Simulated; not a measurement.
Np⁸⁺: atomic calculation

System: the Np⁸⁺ ion in the configuration [Kr] 4d10 4f14 5s2 5p5 5d10 6s2 6p6 (high spin).
Method: scalar-relativistic Kohn-Sham, r2SCAN, spin-polarised, spherical densities, finite nucleus (the in-house radial solver).

**The input**
```
Z 93
configuration [Kr] 4d10 4f14 5s2 5p5 5d10 6s2 6p6
relativity scalar-relativistic
functional r2scan,r2scan
spin polarised
nucleus finite rms 5.7436 fm
c 137.035999084
```

Energies in input and log are in hartree, lengths in bohr (the nuclear radius in fm).

**Output**
```
1s      1   1.0000       -4383.74828917
2s      1   1.0000        -828.35936699
2p      1   3.0000        -686.75668296
3s      1   1.0000        -214.07424835
3p      1   3.0000        -174.72624608
3d      1   5.0000        -140.97867657
4s      1   1.0000         -58.77214995
4p      1   3.0000         -45.86799672
4d      1   5.0000         -32.98413179
4f      1   7.0000         -19.43252080
5s      1   1.0000         -16.71599934
5p      1   3.0000         -12.63999398
5d      1   5.0000          -8.29288566
6s      1   1.0000          -5.66062817
6p      1   3.0000          -4.43244633
1s      2   1.0000       -4383.73258478
2s      2   1.0000        -828.35524661
2p      2   3.0000        -686.74699189
3s      2   1.0000        -214.06866647
3p      2   3.0000        -174.71913637
3d      2   5.0000        -140.97057423
4s      2   1.0000         -58.75894807
4p      2   3.0000         -45.85644715
4d      2   5.0000         -32.97115353
4f      2   7.0000         -19.41764249
5s      2   1.0000         -16.64165721
5p      2   2.0000         -12.56686057
5d      2   5.0000          -8.23364209
6s      2   1.0000          -5.65290559
6p      2   3.0000          -4.42743322
Etot -28729.768433279016
Ekin 33901.7278555933
Encl -72433.47572754201
Eh 10278.17366614076
Exc -476.1942274710626
err 3.718870203924093e-06
it 11
```

**Orbitals**

```tsv
orbital	occupation	energy (eV)	⟨r⟩ (bohr)	outer maximum (bohr)
1s up	1	−119287.9	0.01344	0.00797
1s down	1	−119287.4	0.01344	0.00797
2s up	1	−22540.8	0.05639	0.0475
2s down	1	−22540.7	0.05639	0.0475
2p up	3	−18687.6	0.05269	0.0407
2p down	3	−18687.3	0.05269	0.0407
3s up	1	−5825.3	0.1454	0.134
3s down	1	−5825.1	0.1454	0.134
3p up	3	−4754.5	0.1499	0.137
3p down	3	−4754.3	0.1499	0.137
3d up	5	−3836.2	0.1365	0.113
3d down	5	−3836.0	0.1365	0.113
4s up	1	−1599.3	0.3145	0.299
4s down	1	−1598.9	0.3145	0.299
4p up	3	−1248.1	0.3388	0.320
4p down	3	−1247.8	0.3388	0.320
4d up	5	−897.544	0.3515	0.323
4d down	5	−897.191	0.3514	0.323
4f up	7	−528.786	0.3466	0.281
4f down	7	−528.381	0.3464	0.281
5s up	1	−454.866	0.6492	0.619
5s down	1	−452.843	0.6490	0.619
5p up	3	−343.952	0.7250	0.685
5p down	2	−341.962	0.7256	0.685
5d up	5	−225.661	0.8318	0.766
5d down	5	−224.049	0.8339	0.767
6s up	1	−154.034	1.316	1.26
6s down	1	−153.823	1.318	1.26
6p up	3	−120.613	1.507	1.44
6p down	3	−120.477	1.509	1.44
```

**Slater integrals of the outer shells (hartree)**

```csv
integral,value
"F0(6p,6p)",0.5952
"F2(6p,6p)",0.3290
"F0(6p,6s)",0.6321
"G1(6p,6s)",0.4074
"F0(6p,5d)",0.7107
"F2(6p,5d)",0.2604
"G1(6p,5d)",0.0770
"G3(6p,5d)",0.0760
"F0(6s,6s)",0.6815
"F0(6s,5d)",0.7927
"G2(6s,5d)",0.1367
"F0(5d,5d)",1.0794
"F2(5d,5d)",0.5741
"F4(5d,5d)",0.3929
```

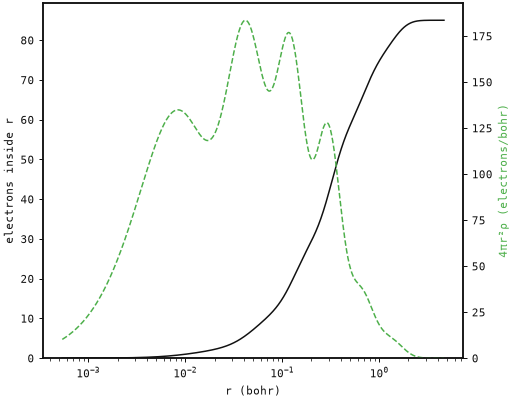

*The number of electrons inside radius r (solid) and the radial density 4πr²ρ (dashed).*

The count levels off at 85 electrons. Half of them lie within 0.309 bohr, 90 % within 1.11 bohr and 99 % within 2.04 bohr. The radial density has minima at 0.0169, 0.0737 and 0.205 bohr, where the count stands at 1.8, 10.9 and 30.1; these part the shells that the density resolves.

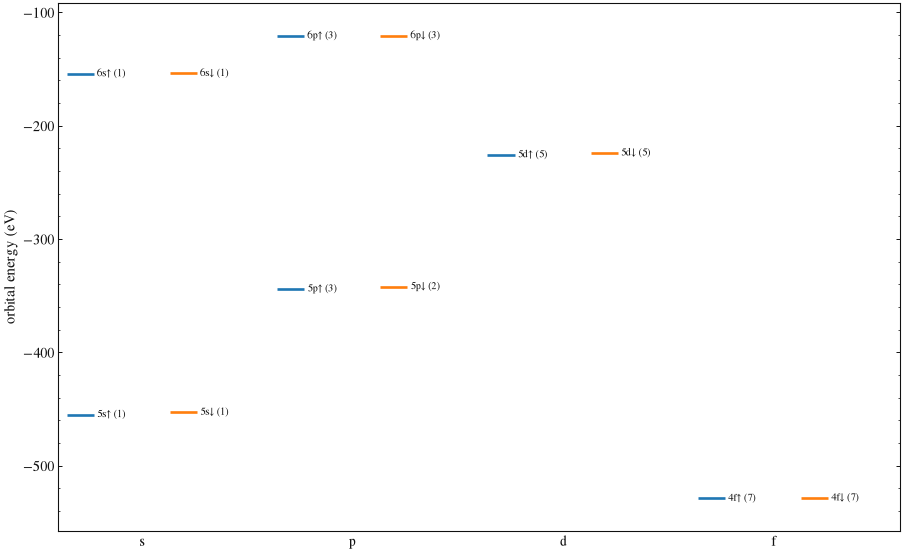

*The outer levels are drawn by angular momentum (occupations in brackets, up spins at the left of each column and down spins at the right).*

The highest occupied level is 6p down at −120.5 eV. The highest 4 occupied levels, from the top down, are 6p down (−120.5 eV), 6p up (−120.6 eV), 6s down (−153.8 eV), 6s up (−154.0 eV). The largest exchange splitting (down less up) among the shells drawn in both spins is that of 5s, 2.02 eV. The open 5p shell lies under a filled one.

**Summary**

- outcome: converged
- total energy: −28729.7684 hartree
- kinetic energy: 33901.7279 hartree
- electron–nucleus energy: −72433.4757 hartree
- Hartree energy: 10278.1737 hartree
- exchange–correlation energy: −476.194227 hartree
- radius at density 0.001 e/bohr³: 2.96 bohr
- SCF iterations: 11
- hardware: 1 CPU thread, shared host

The run behind this needed 0.27 s on one thread (processor not recorded).
